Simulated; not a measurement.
# NaNF6 (built on the sites of a database entry of NaSbF6), mode at Γ of 69.9i cm⁻¹, pattern of space group no. 148: energy from the parent against largest atomic shift, fitted and tested on a withheld row

System: NaNF6 (built on the sites of a database entry of NaSbF6), mode at Γ of 69.9i cm⁻¹, pattern of space group no. 148, 1 Na, 1 N and 6 F in the cell. Cell as run: a = 5.499, b = 5.499, c = 5.499 Å, angles 60.0, 60.0, 60.0°, 8 atoms. From the study “What NaNF6 (built on the sites of a database entry of NaSbF6) distorts into”.

Method: DFT PBEsol, scalar-relativistic, plane waves, PAW. Settings shared by all rows: cutoff 420 eV, 6×6×6 k-mesh. Each path keeps the symmetry of its pattern, so a lower phase may lie along a pattern not tried. The starting cell was built on a prototype and not taken from a measurement, so the phase need not exist.

Computed values, one withheld:

```csv
largest atomic shift (Å),energy from the parent (meV/atom)
0,0.00
0.04,-0.20
0.08,?
0.14,-1.99
0.22,-3.16
0.32,-0.36
0.45,18.90
```

Q: What energy from the parent should the row at largest atomic shift = 0.08 Å hold? Fit a suitable law to the other rows.

**Law.** Measured from the parent, where it is zero, the energy is expanded in even powers of the amplitude, as for a mode whose two signs are alike. In symbols, E = c2 u² + c4 u⁴ + c6 u⁶, with energy from the parent in meV/atom.

**Fit.** Least squares on 5 rows gives c2 = -126.623, c4 = 1321.16 and c6 = -1160.3.

```csv
largest atomic shift (Å),computed,fit,computed − fit
0.04,-0.20,-0.199,-0.001
0.14,-1.99,-1.983,-0.007
0.22,-3.16,-3.165,0.005
0.32,-0.36,-0.359,-0.001
0.45,18.90,18.900,0.000
```

The quadratic term is negative, so the parent is unstable along this mode; the fit's minimum lies at u = 0.227 Å, 3.18 meV/atom down.

**Prediction.** At largest atomic shift = 0.08 Å the law predicts -0.757 meV/atom. The computed value is -0.76 meV/atom, within one unit of its last digit of the prediction. The row lies between fitted rows, so this is an interpolation. The miss is of the size of the rounding of the printed values.

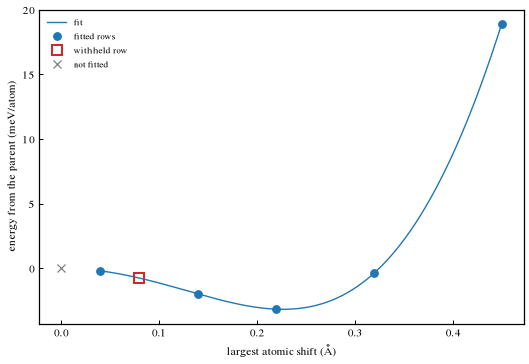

The rows, the fitted law and the withheld row.

Measured cost of this study's runs, whether or not they are used above (PBEsol, NaNF6, 8 atoms, cutoff 420 eV), all on 8 threads of Arm Neoverse V2, shared host:

| run | k-mesh | q-mesh | runs | wall time |
| --- | --- | --- | --- | --- |
| SCF | 4×4×4 | – | 1 | 0.93 s |
| cell relaxation | 6×6×6 | – | 5 | 1.4 to 24 s each |
| SCF | 6×6×6 | – | 16 | 0.67 to 1.6 s each |
| DFPT phonons | 6×6×6 | – | 2 | 45 to 99 s each |
| DFPT phonons | 6×6×6 | 2×2×2 | 1 | 60 s |

[Logs are printed without paths, hosts, clocks, repeated set-up lines and the standing remarks that a program may print on its own settings, such as how far it seeks lower states.]

[Hosts, paths, dates, database ids (printed as entryN), source tags and the programs' standing remarks are cut or masked in the printed files.]
